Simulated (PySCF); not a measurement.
Geometry relaxation, with input and output: C4H7NSi

System: C4H7NSi.
Method: PBE0-D3(BJ)/def2-SVP geometry optimisation, gas phase (PySCF 2.14.0).

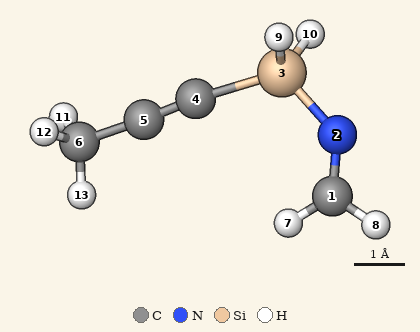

*The starting structure (ball-and-stick view, seen at a tilt; atoms are numbered from 1 in the order of the input).*

### Key numbers

```csv
quantity,value
outcome,converged
total energy,−500.200302 hartree
dipole moment,3.05 D
point group,C1
hardware,"1 CPU thread, shared host"
wall time,51 s
peak memory,0.51 GiB
```

### Input file
```
{"job": {"xc": "PBE0", "basis": "def2-SVP", "d3": "d3bj", "grid": 1, "shake": 0.01, "kind": "geom"}, "charge": 0, "multiplicity": 1}
C     -2.507930    -0.550560    -0.889000
N     -2.523000     0.354710    -0.019060
Si    -1.277640     1.079180     0.914740
C      0.480250     0.433080     0.612800
C      1.530370    -0.040720     0.365640
C      2.842500    -0.572620     0.103680
H     -1.632210    -1.058100    -1.256250
H     -3.456980    -0.808960    -1.356110
H     -1.321300     2.500510     0.569980
H     -1.653980     0.790610     2.312740
H      3.315390    -0.877750     1.048510
H      3.471510     0.173290    -0.379660
H      2.738860    -1.439550    -0.552690
```

The first line tells a small driver script what to run in PySCF; the rest is the geometry in Å.

Run as:
```bash
OMP_NUM_THREADS=1 python <driver script> task.json out
```

### What the program printed
```
step   0  E = -500.19120465  max force = 0.107327
step   1  E = -500.19978055  max force = 0.007945
step   2  E = -500.20006133  max force = 0.006369
step   3  E = -500.20017611  max force = 0.004700
step   4  E = -500.20027547  max force = 0.001152
step   5  E = -500.20029221  max force = 0.000589
step   6  E = -500.20030194  max force = 0.000383
optimisation converged
```

### Trajectory as extended XYZ (Å, eV, eV/Å), 7 frames, from step=0 to step=6
```
13
Properties=species:S:1:pos:R:3:forces:R:3 step=0 energy=-13610.89595
C    -2.5079   -0.5506   -0.8890   -0.7722   0.7385   0.2148
N    -2.5230    0.3547   -0.0191   -0.2549  -0.1212  -0.0818
Si   -1.2776    1.0792    0.9147    1.4891  -0.5683   0.0664
C     0.4803    0.4331    0.6128   -5.5190   2.1838   1.0588
C     1.5304   -0.0407    0.3656    3.9308  -1.4874  -0.7704
C     2.8425   -0.5726    0.1037   -0.1691  -0.1992   0.2337
H    -1.6322   -1.0581   -1.2563    0.9883  -0.5697  -0.2657
H    -3.4570   -0.8090   -1.3561   -0.4293  -0.4248  -0.3642
H    -1.3213    2.5005    0.5700    0.0346   0.5113   0.0454
H    -1.6540    0.7906    2.3127    0.0356   0.1206   0.2839
H     3.3154   -0.8778    1.0485    0.1181  -0.1011  -0.0577
H     3.4715    0.1733   -0.3797    0.2902   0.2062  -0.2055
H     2.7389   -1.4396   -0.5527    0.2578  -0.2887  -0.1577
13
Properties=species:S:1:pos:R:3:forces:R:3 step=1 energy=-13611.12932
C    -2.4586   -0.5041   -0.8541    0.2528   0.0165  -0.0384
N    -2.5357    0.3988    0.0204   -0.1798   0.0553   0.0569
Si   -1.2683    1.1334    0.9751    0.2796  -0.2900  -0.2438
C     0.3889    0.4207    0.5804    0.0801   0.0333   0.0698
C     1.4761   -0.0758    0.3195   -0.4086   0.1981   0.0952
C     2.7770   -0.6418    0.0323    0.0643  -0.0009  -0.0373
H    -1.5099   -0.9974   -1.1793   -0.1193   0.0905   0.1053
H    -3.3707   -0.8521   -1.3704   -0.0553  -0.0604  -0.0385
H    -1.2838    2.5922    0.6776    0.0128  -0.0030   0.0294
H    -1.5967    0.8878    2.4060    0.0114   0.0286   0.0065
H     3.2728   -0.9622    0.9616    0.0324  -0.0168  -0.0150
H     3.4232    0.0998   -0.4644    0.0101  -0.0370   0.0113
H     2.6909   -1.5170   -0.6298    0.0195  -0.0141  -0.0015
13
Properties=species:S:1:pos:R:3:forces:R:3 step=2 energy=-13611.13696
C    -2.4440   -0.4976   -0.8531    0.3275  -0.0910   0.0597
N    -2.5471    0.4049    0.0182   -0.3237   0.1295   0.0490
Si   -1.2709    1.1280    0.9692    0.0528  -0.0514  -0.0537
C     0.3781    0.4268    0.5859    0.0567  -0.0067   0.0242
C     1.4619   -0.0693    0.3228   -0.0119   0.0064  -0.0080
C     2.7612   -0.6434    0.0252   -0.0086   0.0113   0.0013
H    -1.4701   -0.9636   -1.1229   -0.0801  -0.0654  -0.1100
H    -3.3324   -0.8830   -1.3890    0.0004   0.0446   0.0124
H    -1.2792    2.5881    0.6806    0.0000   0.0144   0.0141
H    -1.5971    0.8875    2.4015   -0.0037   0.0144   0.0130
H     3.2648   -0.9722    0.9477   -0.0002  -0.0046  -0.0019
H     3.4121    0.0925   -0.4724   -0.0018  -0.0022  -0.0022
H     2.6679   -1.5166   -0.6390   -0.0073   0.0008   0.0020
13
Properties=species:S:1:pos:R:3:forces:R:3 step=3 energy=-13611.14008
C    -2.4187   -0.4983   -0.8455   -0.2040  -0.1164  -0.1085
N    -2.5546    0.4062    0.0206   -0.0272   0.0216   0.0016
Si   -1.2729    1.1259    0.9681   -0.0452   0.1246   0.1149
C     0.3736    0.4340    0.5955    0.0092  -0.0151   0.0021
C     1.4545   -0.0619    0.3294    0.2417  -0.1173  -0.0766
C     2.7506   -0.6428    0.0214   -0.0457   0.0119   0.0259
H    -1.4581   -0.9750   -1.1295    0.1122   0.0323   0.0359
H    -3.3059   -0.8820   -1.3867    0.0258   0.0052  -0.0026
H    -1.2783    2.5871    0.6844   -0.0095   0.0180  -0.0017
H    -1.5983    0.8938    2.4024   -0.0107   0.0022   0.0113
H     3.2620   -0.9772    0.9376   -0.0200   0.0041   0.0070
H     3.4037    0.0876   -0.4802   -0.0079   0.0202  -0.0114
H     2.6478   -1.5153   -0.6428   -0.0187   0.0087   0.0021
13
Properties=species:S:1:pos:R:3:forces:R:3 step=4 energy=-13611.14278
C    -2.4165   -0.5017   -0.8427    0.0003   0.0049  -0.0592
N    -2.5578    0.4043    0.0227   -0.0576  -0.0086  -0.0032
Si   -1.2771    1.1299    0.9722    0.0351   0.0278   0.0374
C     0.3752    0.4327    0.5960   -0.0339   0.0097   0.0162
C     1.4560   -0.0651    0.3271    0.0431  -0.0235  -0.0255
C     2.7491   -0.6462    0.0176   -0.0015   0.0015   0.0076
H    -1.4423   -0.9591   -1.1192    0.0180  -0.0111   0.0142
H    -3.2943   -0.8901   -1.3940    0.0038  -0.0033   0.0211
H    -1.2855    2.5914    0.6857   -0.0004  -0.0020  -0.0008
H    -1.6042    0.8996    2.4070    0.0014   0.0014  -0.0026
H     3.2603   -0.9796    0.9342   -0.0039  -0.0004   0.0005
H     3.4002    0.0847   -0.4867   -0.0020   0.0026  -0.0045
H     2.6421   -1.5188   -0.6454   -0.0024   0.0011  -0.0011
13
Properties=species:S:1:pos:R:3:forces:R:3 step=5 energy=-13611.14324
C    -2.4046   -0.4996   -0.8435    0.0199  -0.0253   0.0303
N    -2.5583    0.4061    0.0211   -0.0279  -0.0035  -0.0179
Si   -1.2798    1.1338    0.9759    0.0299   0.0077   0.0032
C     0.3726    0.4345    0.5988   -0.0093   0.0030   0.0139
C     1.4520   -0.0653    0.3261   -0.0228   0.0072  -0.0068
C     2.7426   -0.6486    0.0126    0.0084  -0.0019   0.0007
H    -1.4247   -0.9545   -1.1061   -0.0036   0.0082  -0.0089
H    -3.2766   -0.9006   -1.3941   -0.0006   0.0126  -0.0075
H    -1.2881    2.5956    0.6901    0.0014  -0.0033   0.0001
H    -1.6091    0.9032    2.4100    0.0010  -0.0011  -0.0035
H     3.2546   -0.9848    0.9278    0.0012  -0.0006  -0.0011
H     3.3937    0.0819   -0.4924   -0.0001  -0.0022  -0.0011
H     2.6311   -1.5196   -0.6515    0.0024  -0.0008  -0.0015
13
Properties=species:S:1:pos:R:3:forces:R:3 step=6 energy=-13611.14350
C    -2.3941   -0.5015   -0.8396    0.0148   0.0078   0.0093
N    -2.5589    0.4049    0.0225   -0.0035  -0.0059  -0.0074
Si   -1.2818    1.1363    0.9790    0.0008   0.0036   0.0016
C     0.3694    0.4363    0.6021    0.0116  -0.0029   0.0082
C     1.4473   -0.0649    0.3258   -0.0197   0.0056  -0.0056
C     2.7360   -0.6503    0.0082    0.0038  -0.0017   0.0001
H    -1.4093   -0.9487   -1.0968   -0.0072  -0.0023  -0.0034
H    -3.2597   -0.9048   -1.3983   -0.0030  -0.0008   0.0004
H    -1.2903    2.5976    0.6919   -0.0002  -0.0015  -0.0016
H    -1.6114    0.9072    2.4131   -0.0002  -0.0012  -0.0002
H     3.2505   -0.9876    0.9216    0.0010   0.0005  -0.0005
H     3.3867    0.0789   -0.4991    0.0000  -0.0011  -0.0001
H     2.6210   -1.5212   -0.6557    0.0017  -0.0003  -0.0008
```

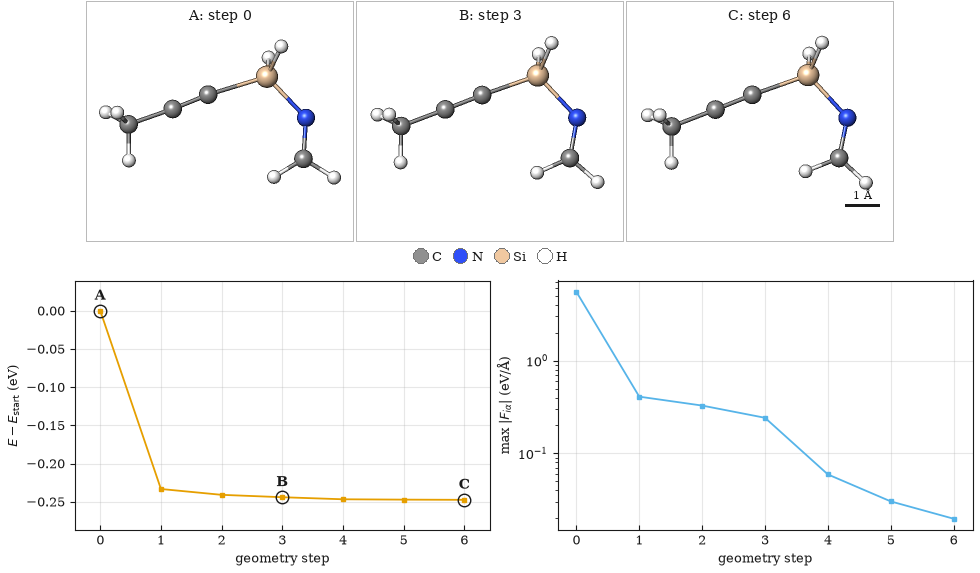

*Frames of the relaxation (ball-and-stick view, seen at a tilt) above the curves, on which the letters mark them (steps are counted from 0).*

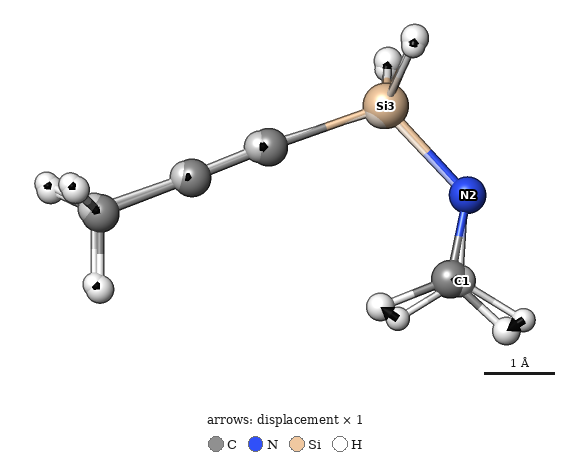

*Start (faint) and end (solid) with the displacements as black arrows, at true length (ball-and-stick view, seen at a tilt). The two geometries are laid on each other by the best rigid fit.*

The atom that moves furthest after the best rigid fit is H7 (0.31 Å). Largest moves by element: H 0.31 Å, C 0.14 Å, Si 0.07 Å, N 0.04 Å. Distances before and after: Si3–C4 1.897 → 1.833 Å, C4–C5 1.178 → 1.220 Å, N2–Si3 1.717 → 1.755 Å, C1–H7 1.077 → 1.112 Å. Among the angles that change: C1–N2–Si3 132.2° → 125.2°, H9–Si3–H10 113.9° → 109.6°, N2–Si3–C4 116.2° → 112.6°. Over 6 geometry steps the energy falls by 0.248 eV. The largest force component goes from 5.5 to 0.02 eV/Å. (Atoms are counted from 1 in the order of the input.)

Hardware: one thread of Intel Xeon Platinum 8259CL. The machine was shared with other jobs.
